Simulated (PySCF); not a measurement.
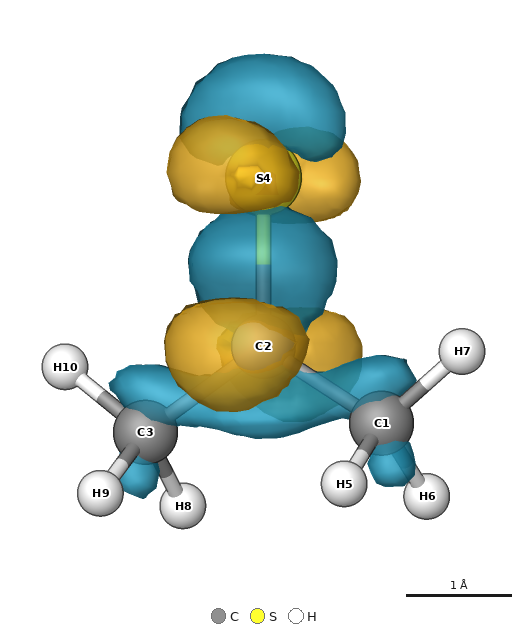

Figure. C₃H₆S, SMILES `CC(C)=S`. Unrelaxed difference density of S₃ less the ground state (full linear response singlet states), ±0.05 e/Å³; yellow: gain, teal: loss.

Computed with PySCF, CAM-B3LYP/def2-SVP, geometry: GFN2-xTB. No frequency check shows the geometry to be a minimum. GFN2-xTB bond lengths at metals and heavier atoms can be off by up to 0.1 Å and shapes distorted, which carries into these values. Without diffuse functions Rydberg states are missing, so the states' numbers hold for this basis only.

How does the charge move on excitation?

Answer. 0.63 e is displaced in all, of which about 0.2 e passes between atoms: S4 (0.04 e) loses electrons and C2 (0.15 e) gains them. The state: 6.57 eV (189 nm), f = 0.002 (very weak), σ or n → π*; the leading pair carries 100 %; hole on S4 (46 %), C2 (24 %) and C1 and C3 (9 % each), electron on S4 (42 %), C2 (39 %) and C1 and C3 (5 % each); their centroids lie 0.1 Å apart.

Run time: 5.2 min on 1 thread of Arm Neoverse V2, with other jobs on the host, peak memory 0.63 GiB.
